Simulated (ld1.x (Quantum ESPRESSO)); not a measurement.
**Pseudopotential generation for Re: RRKJ, PBE**

Do these settings give a usable potential? It is generated, then checked for transferability, scattering, ghosts and hardness.

Program: ld1.x (Quantum ESPRESSO) 7.5. Reference atom: PBE, scalar-relativistic, spherical and spin-unpolarised. All values are calculated.

## (1) The design

The settings as typed:

* element: rhenium (Re, Z = 75)
* type: norm-conserving RRKJ (Kleinman–Bylander form)
* frozen core: [Kr] 4d10
* valence charge: 29
* reference configuration: 4f14 5s2 5p6 5d5 6s0 6p0 (charge +2)
* partial waves: 5p (bound): rc 1.80 bohr; 5d (bound): rc 1.85 bohr; 4f (bound): rc 0.50 bohr; 5s (bound): rc 1.75 bohr
* local potential: the s channel
* core correction: a·sin(br)/r model core, default radius (core density twice the valence density)

## (2) Generating the potential

Re.in reads:

```
 &input
   title='Re', zed=75., rel=1, dft='PBE', iswitch=3,
   config='[Xe] 4f14 5d5 6s0 6p0',
   nld=4, rlderiv=2.00, eminld=-9.0, emaxld=5.0, deld=0.04
 /
 &inputp
   pseudotype=2, tm=.false., lloc=0,
   nlcc=.true.,
   file_pseudopw='Re.UPF', file_wfcaegen='ae.wfc', file_wfcncgen='nc.wfc', file_beta='beta', file_chi='chi'
 /
4
5P  2  1   6.00   0.00  1.80  1.80  0.0
5D  3  2   5.00   0.00  1.85  1.85  0.0
4F  4  3  14.00   0.00  0.50  0.50  0.0
5S  1  0   2.00   0.00  1.75  1.75  0.0
 &test
   configts(1)='4f14 5s2 5p6 5d5 6s0 6p0'
 /
```

Started as:

```sh
$ ld1.x < Re.in > Re.out
```

What the program wrote to Re.out (without the banner and most projector matrices):

```text
     Program LD1 v.7.5
     --------------------------- All-electron run ----------------------------

     Re
     scalar relativistic calculation

     atomic number is 75.00
     dft =PBE   lsd =0 sic =0 latt =0  beta=0.20 tr2=1.0E-14
     Exchange-correlation= PBE
                           (   1   4   3   4   0   0   0)
     mesh =1275 r(mesh) = 100.23444 a.u. xmin = -7.00 dx = 0.01250
     1 Ry =  13.60569312 eV, c = 137.03599908

     n l     nl                  e(Ry)          e(Ha)          e(eV)
     1 0     1S 1( 2.00)     -5268.7079     -2634.3540    -71684.4235
     2 0     2S 1( 2.00)      -914.4894      -457.2447    -12442.2620
     2 1     2P 1( 6.00)      -798.1198      -399.0599    -10858.9732
     3 0     3S 1( 2.00)      -212.6607      -106.3303     -2893.3956
     3 1     3P 1( 6.00)      -178.3532       -89.1766     -2426.6188
     4 0     4S 1( 2.00)       -45.3474       -22.6737      -616.9822
     4 1     4P 1( 6.00)       -34.0966       -17.0483      -463.9073
     3 2     3D 1(10.00)      -139.4925       -69.7462     -1897.8917
     5 0     5S 1( 2.00)        -7.4872        -3.7436      -101.8691
     5 1     5P 1( 6.00)        -4.6787        -2.3393       -63.6565
     4 2     4D 1(10.00)       -19.9881        -9.9941      -271.9522
     4 3     4F 1(14.00)        -4.3307        -2.1654       -58.9227
     5 2     5D 1( 5.00)        -1.5740        -0.7870       -21.4160
     6 0     6S 1( 0.00)        -1.4750        -0.7375       -20.0680
     6 1     6P 1( 0.00)        -0.9843        -0.4922       -13.3923

     final scf error:  5.2E-15 reached in  26 iterations

     Etot =  -33382.584513 Ry,  -16691.292256 Ha, -454193.200530 eV

     Ekin =   36898.369321 Ry,   18449.184660 Ha,  502027.889715 eV
     Encl =  -82554.975602 Ry,  -41277.487801 Ha,-1123217.663816 eV
     Eh   =   12933.961247 Ry,    6466.980623 Ha,  175975.507589 eV
     Exc  =    -659.939478 Ry,    -329.969739 Ha,   -8978.934018 eV

     normalization and overlap integrals

     s(1S/1S) =  1.000000  <r> =   0.0180  <r2> =    0.0004  r(max) =   0.0112
     s(2S/2S) =  1.000000  <r> =   0.0762  <r2> =    0.0069  r(max) =   0.0644
     s(2P/2P) =  1.000000  <r> =   0.0683  <r2> =    0.0057  r(max) =   0.0527
     s(3S/3S) =  1.000000  <r> =   0.1974  <r2> =    0.0446  r(max) =   0.1818
     s(3P/3P) =  1.000000  <r> =   0.1979  <r2> =    0.0454  r(max) =   0.1795
     s(4S/4S) =  1.000000  <r> =   0.4405  <r2> =    0.2190  r(max) =   0.4148
     s(4P/4P) =  1.000000  <r> =   0.4686  <r2> =    0.2497  r(max) =   0.4306
     s(3D/3D) =  1.000000  <r> =   0.1792  <r2> =    0.0376  r(max) =   0.1470
     s(5S/5S) =  1.000000  <r> =   1.0360  <r2> =    1.2055  r(max) =   0.9347
     s(5P/5P) =  1.000000  <r> =   1.2066  <r2> =    1.6486  r(max) =   1.0592
     s(4D/4D) =  1.000000  <r> =   0.4999  <r2> =    0.2895  r(max) =   0.4415
     s(4F/4F) =  1.000000  <r> =   0.5805  <r2> =    0.4192  r(max) =   0.4148
     s(5D/5D) =  1.000000  <r> =   1.7815  <r2> =    3.7263  r(max) =   1.4120
     s(6S/6S) =  1.000000  <r> =   2.7090  <r2> =    8.2262  r(max) =   2.3869
     s(6P/6P) =  1.000000  <r> =   3.4097  <r2> =   13.0373  r(max) =   3.0268

     ------------------------ End of All-electron run ------------------------

     --------------------- Generating NC pseudopotential ---------------------

      Generating local pot.: lloc=0, matching radius rcloc =   1.7500

      Computing core charge for nlcc:

       r > 0.30 : true rho core
       r < 0.30 : rho core = a sin(br)/r    a= 165.83  b=   6.82

      Integrated core pseudo-charge :  23.84

      Wfc   5P  rcut= 1.791  Estimated cut-off energy=       57.30 Ry
      This function has    0 nodes for 0 < r <    1.791

      Wfc   5D  rcut= 1.836  Estimated cut-off energy=       69.13 Ry
      This function has    0 nodes for 0 < r <    1.836

      Wfc   4F  rcut= 0.500  Estimated cut-off energy=     1169.68 Ry
      This function has    0 nodes for 0 < r <    0.500

     ------------------- End of pseudopotential generation -------------------

     [... the all-electron block is printed once more ...]


     Computing logarithmic derivative in   1.99129
     Message from routine compute phi:
     negative determinant

      ld=  -0.936277 f2ae -3.065804 faenor  0.623592
     Computing logarithmic derivative in   1.99129
     Computing the partial wave expansion
       no projector for channel:   0
     R is outside the sphere for l=    1 j= 0.00
     R is outside the sphere for l=    2 j= 0.00
     R is outside the sphere for l=    3 j= 0.00

     ---------------------- Testing the pseudopotential ----------------------

     Re
     scalar relativistic calculation

     atomic number is 75.00   valence charge is 29.00
     dft =PBE   lsd =0 sic =0 latt =0  beta=0.20 tr2=1.0E-14
     mesh =1275 r(mesh) = 100.23444 xmin = -7.00 dx = 0.01250

     n l     nl             e AE (Ry)        e PS (Ry)    De AE-PS (Ry)
     4 3     4F   1(14.00)       -4.33074       -4.33074        0.00000
     1 0     5S   1( 2.00)       -7.48724       -7.48724       -0.00000
     2 1     5P   1( 6.00)       -4.67867       -4.67867       -0.00000
     3 2     5D   1( 5.00)       -1.57405       -1.57405        0.00000
     2 0     6S   1( 0.00)       -1.47497       -1.76200        0.28702  !
     3 1     6P   1( 0.00)       -0.98431       -0.98605        0.00173

     eps = 2.0E-15  iter =  4

     Etot =  -33382.584513 Ry,  -16691.292256 Ha, -454193.200530 eV
     Etotps =  -929.340162 Ry,    -464.670081 Ha,  -12644.317056 eV

     Ekin =    1075.475284 Ry,     537.737642 Ha,   14632.586671 eV
     Encl =   -1580.687553 Ry,    -790.343777 Ha,  -21506.349775 eV
     Ehrt =     723.493433 Ry,     361.746716 Ha,    9843.629620 eV
     Ecxc =    -194.912231 Ry,     -97.456116 Ha,   -2651.916004 eV
     (Ecc =    -104.667240 Ry,     -52.333620 Ha,   -1424.070353 eV)
     Epseu=    -952.709094 Ry,    -476.354547 Ha,  -12962.267568 eV

     ---------------------- End of pseudopotential test ----------------------
```

Run time: 2.2 s. Hardware: 1 thread, shared host. (Generation and the later configuration tests together.)

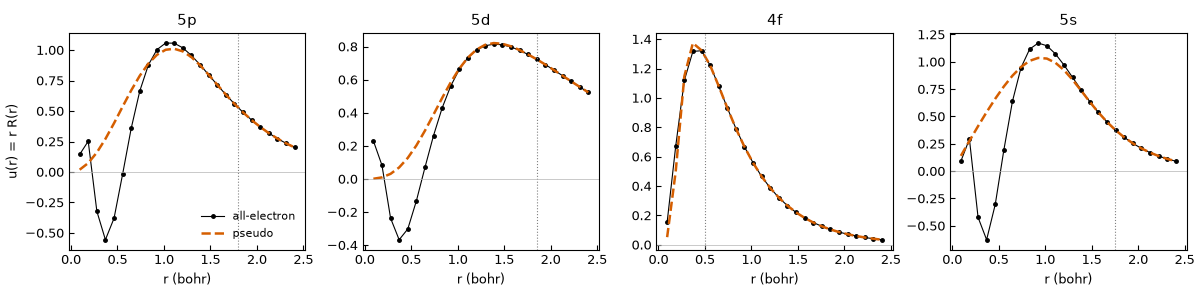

All-electron and pseudo partial waves (5p, 5d, 4f, 5s), with the matching radii dotted. The curves join 26 sampled radii, too few to resolve the innermost nodes.

[end of part 1 of 2]
